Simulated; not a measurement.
**Na3Bi (model cell, started as anti-ReO3 type): phonon inputs changed**

Wanted: the effect of changed and faulty phonon settings on Na3Bi (model cell, started as anti-ReO3 type).

Main program and level: unnamed code; DFT PBEsol, scalar-relativistic, plane waves, PAW; PAW set soft_1.

The structure was built from a prototype and need not be the compound's stable phase.

In doubt: the program warns that the response may not be converged on this k-mesh, which bears on the force constants and all frequencies.

## Step 1: Set-up

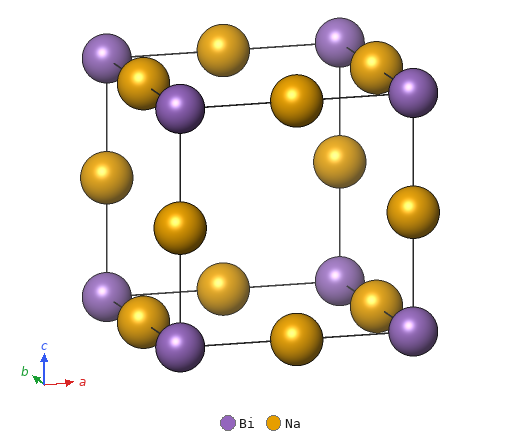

Start, viewed slightly off an axis; bismuth purple, sodium orange. Some periodic images of atoms are drawn too.

## Step 2: Zone-centre response

The cell comes from relaxations at this level that are not shown. The zone centre is the only wavevector solved here; it holds the modes that light can see, as far as symmetry allows. The response to a homogeneous field gives the Born charges and the dielectric tensor.

Contents of input.yaml:

```yaml
crystal:
  lattice:
    - [6.0530666295, 0.0, 0.0]
    - [0.0, 6.0530666295, 0.0]
    - [0.0, 0.0, 6.0530666295]
  atoms:
    - { symbol: Bi, position: [0.0, 0.0, 0.0] }
    - { symbol: Na, position: [0.5, 0.0, 0.0] }
    - { symbol: Na, position: [0.0, 0.5, 0.0] }
    - { symbol: Na, position: [0.0, 0.0, 0.5] }
kpoints:
  mp_grid: { grid: [10, 10, 10] }
hamiltonian:
  xc: pbesol
  pseudopotentials: { kind: paw, paw: { folder: soft_1 }, xc_functional: pbe }
scf:
  occupations: { method: fixed }
output:
  eigenvalues: true
phonons:
  method: dfpt
  dielectric: true
  rigid_motions: translations
```

Started as:

```
$ dft run input.yaml --threads 4 --pin off --max-ram 10240MiB --backend cpu --events-out ev --progress --plain --runs-dir out
```

Numbers of over 12 decimals in the logs are rounded to 6 here.

Output:

```text
Engine: dft, x86_64-unknown-linux-gnu
Pseudopotentials: kind: paw
Pseudopotential: Bi, paw, valence charge 15, recommended cutoff 420 eV (normal), soft_1/Bi.paw
Pseudopotential: Na, paw, valence charge 9, recommended cutoff 420 eV (normal), soft_1/Na.paw
Functional definition: PBEsol
  exchange = pbesol_x
  correlation = pbesol_c
Crystal: 4 atoms, lattice volume = 221.782 Å³
Basis set: ecut = 420 eV, 4385 PW (Γ), exchange–correlation on 90×90×90 points (8 copies of the dense FFT grid, shifted against one another)
Bands: 26, of which v1, the nominal top of the filled ones, is band 21 counted from 1 (20 counted from 0)
Symmetry: 48 space group operations
k-points: 312 of 1000 (irreducible under 2 space group operations, time reversal used)
Non-local potential: Bi, projectors of the file, l = 0: 2, l = 1: 2, l = 2: 2, l = 3: 1
Non-local potential: Na, projectors of the file, l = 0: 3, l = 1: 2, l = 2: 1
PAW form: soft (Blöchl's): semilocal exchange-correlation on the pseudo side does not see the compensation charge
PAW frozen core: Bi, regenerated for the run's functional, and the local potential with it (the file was generated under x = pbe(κ = 0.804, μ = 0.219515), c = pbe(β = 0.066725))
PAW frozen core: Na, regenerated for the run's functional, and the local potential with it (the file was generated under x = pbe(κ = 0.804, μ = 0.219515), c = pbe(β = 0.066725))
PAW one-centre angular grid: Bi, 590 points (default); XC on 64 Gauss nodes
PAW one-centre angular grid: Na, 110 points (default); XC on 64 Gauss nodes
Initial density: superposition of atomic densities (chi_scale 0.1, normalization cell, long waves kept (reshape's long-wave potential 0.01 eV rms))
Initial wavefunctions: pseudopotential atomic-orbital guess
Functional: x = pbesol(κ = 0.804, μ = 0.123457), c = pbesol(β = 0.046)
SCF iter   1: F=—  HF=-16673.562789 eV  |F-HF|=—  |Δ(HF+E_count)|=         —  Δρ=2.82e-2  dr2=1.86e0  ethr=3.10e-3  ⟨swp⟩=5.0  Hψ=33023  notcnv=0  defer=771
preconditioner: auto → Resta (q_TF=auto, 2.067 Å⁻¹)  ε∞=3.4  [insulator: Δε(μ)=0.423 eV  Ē_g=3.914 eV  n_scr=26 (ndim 8)  ℏωp=6.1 eV  f_vac=0.237  ε∞_Penn≈3.4]
SCF iter   2: F=—  HF=-16672.908531 eV  |F-HF|=—  |Δ(HF+E_count)|=   6.54e-1  Δρ=1.04e-2  dr2=4.75e-1  ethr=3.10e-3  ⟨swp⟩=2.1  Hψ=16618  notcnv=0  defer=761
SCF iter   3: F=—  HF=-16672.787092 eV  |F-HF|=—  |Δ(HF+E_count)|=   1.21e-1  Δρ=3.28e-3  dr2=8.40e-2  ethr=1.13e-3  ⟨swp⟩=3.0  Hψ=13976  notcnv=0  defer=874
SCF iter   4: F=—  HF=-16672.773967 eV  |F-HF|=—  |Δ(HF+E_count)|=   1.31e-2  Δρ=7.61e-4  dr2=4.11e-3  ethr=2.00e-4  ⟨swp⟩=2.1  Hψ=9332  notcnv=0  defer=900
SCF iter   5: F=—  HF=-16672.778314 eV  |F-HF|=—  |Δ(HF+E_count)|=   4.35e-3  Δρ=2.08e-4  dr2=2.24e-4  ethr=9.79e-6  ⟨swp⟩=3.0  Hψ=10017  notcnv=0  defer=917
SCF iter   6: F=—  HF=-16672.779223 eV  |F-HF|=—  |Δ(HF+E_count)|=   9.09e-4  Δρ=1.12e-4  dr2=3.37e-5  ethr=5.32e-7  ⟨swp⟩=3.0  Hψ=14577  notcnv=0  defer=918
SCF iter   7: F=—  HF=-16672.779426 eV  |F-HF|=—  |Δ(HF+E_count)|=   2.03e-4  Δρ=3.44e-5  dr2=4.46e-6  ethr=8.03e-8  ⟨swp⟩=2.4  Hψ=14360  notcnv=0  defer=917
SCF iter   8: F=—  HF=-16672.779465 eV  |F-HF|=—  |Δ(HF+E_count)|=   3.84e-5  Δρ=7.94e-6  dr2=3.28e-7  ethr=1.06e-8  ⟨swp⟩=2.5  Hψ=11354  notcnv=0  defer=775
SCF iter   9: F=—  HF=-16672.779434 eV  |F-HF|=—  |Δ(HF+E_count)|=   3.04e-5  Δρ=1.67e-6  dr2=9.15e-9  ethr=7.82e-10  ⟨swp⟩=2.8  Hψ=9953  notcnv=0  defer=387
SCF iter  10: F=—  HF=-16672.779435 eV  |F-HF|=—  |Δ(HF+E_count)|=   1.75e-7  Δρ=3.33e-7  dr2=3.54e-10  ethr=2.18e-11  ⟨swp⟩=2.7  Hψ=10937  notcnv=0  defer=424
SCF iter  11: F=-16672.779435 eV  HF=-16672.779435 eV  |F-HF|=1.06e-10  |Δ(HF+E_count)|=   1.99e-9  Δρ=4.56e-8  dr2=4.40e-12  ethr=1.00e-12  ⟨swp⟩=14.4  Hψ=50733  notcnv=0
SCF 1 converged in 11 iterations: F = -16672.779435 eV  dr2 = 4.40e-12
  greatest PAW one-centre occupation: 0.999 electrons in one spin orbital (limit 2), on the Na atom at site 3 (counted from 0), in its partial waves of l = 0
DFPT response loops at Γ: preconditioner auto → none (the input reference at scf.mixing.eps_inf says where Resta's filter doesn't serve); β = 0.50; Broyden in place of MSR1
── the response to a field inside a basis, on 12×12×12 k-points: an SCF that follows is theirs, and a resumed run solves both again ──
Bands: 22, of which v1, the nominal top of the filled ones, is band 21 counted from 1 (20 counted from 0)
k-points: 56 of 1728
Initial density: handed on by an earlier stage of this run
Initial wavefunctions: pseudopotential atomic-orbital guess (no wavefunctions were taken with the density)
Eigensolver: Dense (56 Hₖ)
SCF iter   1: F=—  HF=-16672.773066 eV  |F-HF|=—  |Δ(HF+E_count)|=         —  Δρ=3.40e-5  dr2=9.27e-7  ethr=1.00e-1
preconditioner: auto → Resta (q_TF=auto, 2.067 Å⁻¹)  ε∞=3.4  [insulator: Δε(μ)=0.485 eV  Ē_g=4.515 eV  n_scr=26 (ndim 8)  ℏωp=7.1 eV  f_vac=0.408  ε∞_Penn≈3.4]
SCF iter   2: F=—  HF=-16672.773067 eV  |F-HF|=—  |Δ(HF+E_count)|=   9.77e-7  Δρ=1.76e-5  dr2=2.55e-7  ethr=2.21e-9
SCF iter   3: F=-16672.773067 eV  HF=-16672.773067 eV  |F-HF|=1.77e-8  |Δ(HF+E_count)|=   4.63e-7  Δρ=1.93e-6  dr2=1.92e-8  ethr=6.08e-10
SCF 1 converged in 3 iterations: F = -16672.773067 eV  dr2 = 1.92e-8
  greatest PAW one-centre occupation: 0.999 electrons in one spin orbital (limit 2), on the Na atom at site 2 (counted from 0), in its partial waves of l = 0
DFPT response loops at Γ: mixed as the last ones told, above
WARN: field response: inside a basis, on 12×12×12 points, no mesh in reach settles it: take ε∞, Z* and everything formed from them with what they may err, as stated (eps_inf_uncertainty, zstar_uncertainty_e), and compare with field_mesh: kpoints on a denser kpoints.mp_grid
WARN: field response: ε∞ stands inside a basis, on 12×12×12 points; the force constants stand on the 10×10×10 k-mesh, whose period is 11.77 times the interband length at k = (0.0000, 0.0000, 0.0000), direct gap 0.542 eV, under 14: take them and everything formed from them as unconverged, and compare with a denser kpoints.mp_grid
SCF converged after 11 iterations
Free energy (F): -16672.779435 eV
Harris-Foulkes:  -16672.779435 eV  (|F-HF|=1.06e-10)
Internal energy: -16672.779435 eV  (E = F + TS)
E sigma→0 (E₀):  -16672.779435 eV
Fermi energy:    0.490405 eV
--- Per-component energies (eV) ---
  E_band       = -948.594492
  E_kinetic    = 596.139775
  E_local      = -7845.082962  (includes V_loc(G=0)·N_el)
  E_nonlocal   = 1245.815110
  E_hartree    = 2958.444681
  E_xc         = -256.953415
  E_vxc        = -269.023831  (∫ρ·V_xc dr)
  E_paw        = -11362.812406  (= ΣΔE_a)
  E_vpaw       = -593.332163  (= ΣTr[D̂ρ^β])
  E_aug_tail   = 0.000239  (compensation charges beyond the density's cutoff)
  E_ewald      = -2008.584333
  E_core_change = 0.253876  (= ΣΔE_core)
  E_smearing   = -0.000000  (= −TS)
  E_closure    = 0.000000  (closes the sum)
  Σ components = -16672.779435   (vs F -16672.779435, Δ=0.00e0)
--- Band table (eV; the first three rows and the last of 312) ---
  k-point 0: bands = [... 17 lower, -8.6068, 0.2956, 0.2956, 0.2956, 0.8378, 3.5675, 3.5675, 5.7495, ... 1 higher]
  k-point 1: bands = [... 17 lower, -8.6028, 0.1016, 0.3050, 0.3050, 1.0209, 3.6076, 3.6443, 5.5410, ... 1 higher]
  k-point 2: bands = [... 17 lower, -8.5922, -0.2068, 0.3301, 0.3301, 1.3127, 3.7268, 3.7652, 5.1547, ... 1 higher]
  k-point 311: bands = [... 17 lower, -8.4816, -0.2963, -0.2963, -0.2963, 2.7565, 2.7565, 2.7565, 3.9948, ... 1 higher]
--- Phonons (Γ-DFPT): 3 representative perturbations + reference, on 312 of 1000 k-points (Σ response iterations 10) ---
  k mesh reduced under 2 symmetry operations, with k and −k counted as one. Each operation leaves every solved perturbation unchanged. A smaller set is not considered because the run solves the response to a homogeneous field
  ASR residual: 4.375e-5 → 0.000e0 eV/Å²; symmetrization residual: 1.378e-5 eV/Å²
  ASR residual per site (eV/Å²): 4.38e-5 2.07e-5 2.07e-5 2.07e-5
  Γ frequencies (cm⁻¹): 0.00 0.00 0.00 50.15 50.15 50.15 53.53 53.53 53.53 213.59 213.59 213.59
  ε∞ (high-frequency dielectric tensor):
        5.895980     0.000000    -0.000000
        0.000000     5.895980     0.000000
       -0.000000     0.000000     5.895980
  ε⁰ (static dielectric tensor: ions relaxed, cell fixed):
        6.704969     0.000000    -0.000000
        0.000000     6.704969     0.000000
       -0.000000     0.000000     6.704969
  ε⁰ − ε∞ (ionic part):
        0.808989     0.000000    -0.000000
        0.000000     0.808989     0.000000
       -0.000000     0.000000     0.808989
  softest optical mode at Γ: 50.15 cm⁻¹; the repairs (sum rule, projections) moved no ω² at Γ by more than (1.48 cm⁻¹)²
  Born effective charges Z* (e; rows j = field, columns β = displacement):
    site 0:
        -1.83943   -0.00000    0.00000
        -0.00000   -1.83943    0.00000
        -0.00000    0.00000   -1.83943
    site 1:
         1.62002    0.00000    0.00000
        -0.00000    0.10970    0.00000
        -0.00000    0.00000    0.10970
    site 2:
         0.10970    0.00000    0.00000
        -0.00000    1.62002    0.00000
        -0.00000    0.00000    0.10970
    site 3:
         0.10970   -0.00000    0.00000
         0.00000    0.10970    0.00000
         0.00000    0.00000    1.62002
  Z* charge neutrality: 2.289e-4 e pre-enforcement
  solved inside a basis spanned on kpoints, on 12×12×12 k-points, which do not settle them: ε∞ is read to err by 4.3e-2, Z* by 2.5e-2 e (field_mesh: kpoints solves on kpoints); Z* is corrected for what the basis lacks
  optical modes at Γ without the LO–TO term, one row a degenerate level:
      ω (cm⁻¹)  modes    IR ((D/Å)²/amu)
         50.15      3             0.0000
         53.53      3             0.1621
        213.59      3             8.9321
  optical modes at Γ + LO–TO along q̂ = [1.0000, 0.0000, 0.0000]:
      ω (cm⁻¹)  modes    IR ((D/Å)²/amu)
         50.15      3             0.0000
         53.53      2             0.1081
         54.27      1             0.0436
        213.59      2             5.9547
        224.69      1             2.9878
  optical modes at Γ + LO–TO along q̂ = [0.0000, 1.0000, 0.0000]:
      ω (cm⁻¹)  modes    IR ((D/Å)²/amu)
         50.15      3             0.0000
         53.53      2             0.1081
         54.27      1             0.0436
        213.59      2             5.9547
        224.69      1             2.9878
  optical modes at Γ + LO–TO along q̂ = [0.0000, 0.0000, 1.0000]:
      ω (cm⁻¹)  modes    IR ((D/Å)²/amu)
         50.15      3             0.0000
         53.53      2             0.1081
         54.27      1             0.0436
        213.59      2             5.9547
        224.69      1             2.9878
```

Elapsed: 3.9 min, on 4 threads of Intel Xeon Platinum 8488C (Sapphire Rapids), shared host; peak memory 5.8 GiB; 14 min of CPU time.

The column dr2 measures how far the density is from self-consistency, as an energy; F and HF (Harris–Foulkes) agree once it is small.

Numbers from this step:

```yaml
gap_on_the_k_mesh: 0.3474 eV
volume_per_atom: 55.45 Å³
sum_rule_residual_before_enforcement: 4.38e-5 eV/Å²
miss_of_the_charge_sum_rule: 2.29e-4 e
estimated_error_of_the_dielectric_tensor: 0.04330
estimated_error_of_the_born_charges: 0.02466 e
point_group: m-3m
highest_optical_mode_at_the_zone_centre_no_lo_to_term: 213.6 cm⁻¹
lowest_optical_zone_centre_mode: 50.15 cm⁻¹
mean_high_frequency_dielectric_constant: 5.896
largest_born_charge_third_of_the_trace: -1.839 e
mean_static_dielectric_constant: 6.705
top_of_the_zone_centre_spectrum_with_the_field: 224.7 cm⁻¹
```

Without the LO-TO term. Patterns of degenerate modes are one choice out of their space. Modes at Γ, with each element's share of the kinetic energy:

```csv
mode,frequency (cm⁻¹),symmetry,Bi %,Na %
1,0.0,acoustic,75,25
2,0.0,acoustic,75,25
3,0.0,acoustic,75,25
4,50.1,T2u,0,100
5,50.1,T2u,0,100
6,50.1,T2u,0,100
7,53.5,T1u,16,84
8,53.5,T1u,16,84
9,53.5,T1u,16,84
10,213.6,T1u,9,91
11,213.6,T1u,9,91
12,213.6,T1u,9,91
```

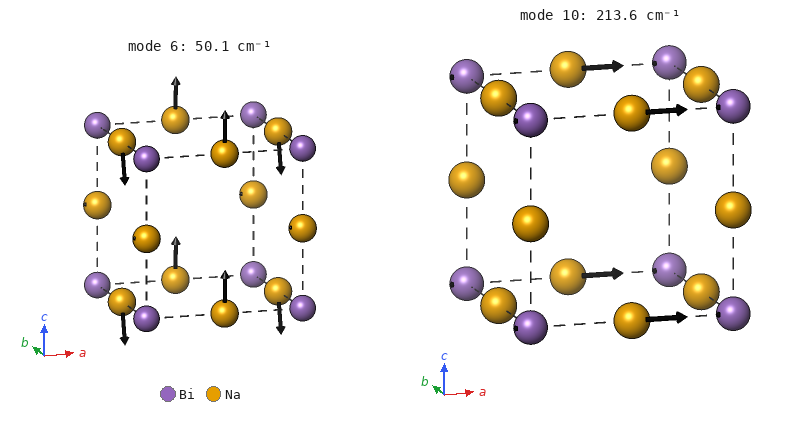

Displacement patterns of modes 6 and 10 at Γ; arrows are exaggerated. Some periodic images of atoms are drawn too.

Before it was imposed, the acoustic sum rule was missed by 4.4e-5 eV/Å² and the charge sum rule by 2.3e-4 e. Small misses are needed for a sound result but don't prove that mesh and cutoff are converged. The lowest optical mode is real, 50.1 cm⁻¹.

The log warns of the k mesh: “the force constants stand on the 10×10×10 k-mesh, whose period is 11.77 times the interband length at k = (0.0000, 0.0000, 0.0000), direct gap 0.542 eV, under 14: take them and everything formed from them as unconverged”.

## Step 3: Test: a key typed from memory

The change under test: a key typed from memory. Against the base run the input also has no field response and a cap on SCF iterations.

This step: DFT PBEsol, scalar-relativistic, plane waves, PAW.

input.yaml: that of step 2 with these lines changed.

```diff
@@ -17,2 +17,3 @@
   occupations: { method: fixed }
+  max_iter: 100
 output:
@@ -21,3 +22,2 @@
   method: dfpt
-  dielectric: true
-  rigid_motions: translations
+  dielectrics: [2, 2, 2]
```

Output:

```text
Error: YAML parse error: error: line 23 column 3: unknown field `dielectrics`, expected one of method, supercell, amplitude, qpath, qmesh, interpolated_qmesh, qpoints, eigenvectors, temperatures, dr2_threshold, exx_dynamical_matrix_threshold, symmetry_images, mixed_precision, dielectric, raman, dynamical_quadrupoles, non_analytic_term, field_mesh, carrier_screening, isolated, response_accuracy, lo_to_directions, rigi [...]
  --> <input>:23:3
   |
21 | phonons:
22 |   method: dfpt
23 |   dielectrics: [2, 2, 2]
   |   ^ unknown field `dielectrics`, expected one of method, supercell, amplitude, qpath, qmesh, interpolated_qmesh, qpoints, eigenvectors, temperatures, dr2_threshold, exx_dynamical_matrix_threshold, symmetry_images, mixed_precision, dielectric, raman, dynamical_quadrupoles, non_analytic_term, field_mesh, carrier_screening, isolated, response_accuracy, lo_to_directions, rigid_motions, displaced_sites, displacement_patterns, masses, electron_phonon_deformation_potentials, third_order, lattice_thermal_conductivity, electrical_resistivity, superconductivity, electron_phonon_force_constants, electron_occupations, carrier_mobility, self_consistent, thermal_expansion, commensurate_couplings
```

Run time: 0.03 s. Hardware: 4 threads; peak memory 0.036 GiB.

The program refused the input before any cycle.

The program's message: “Error: YAML parse error: error: line 23 column 3: unknown field `dielectrics`, expected one of method, supercell, amplitude, qpath, qmesh, interpolated_qmesh, qpoints, eigenvectors, temperatures, dr2_ …”

A key was misspelt on purpose.

[end of part 1 of 2]

[Logs are printed without paths, hosts, clocks, repeated set-up lines and the standing remarks that a program may print on its own settings, such as how far it seeks lower states.]

[Hosts, paths, dates, database ids (printed as entryN), source tags and the programs' standing remarks are cut or masked in the printed files.]
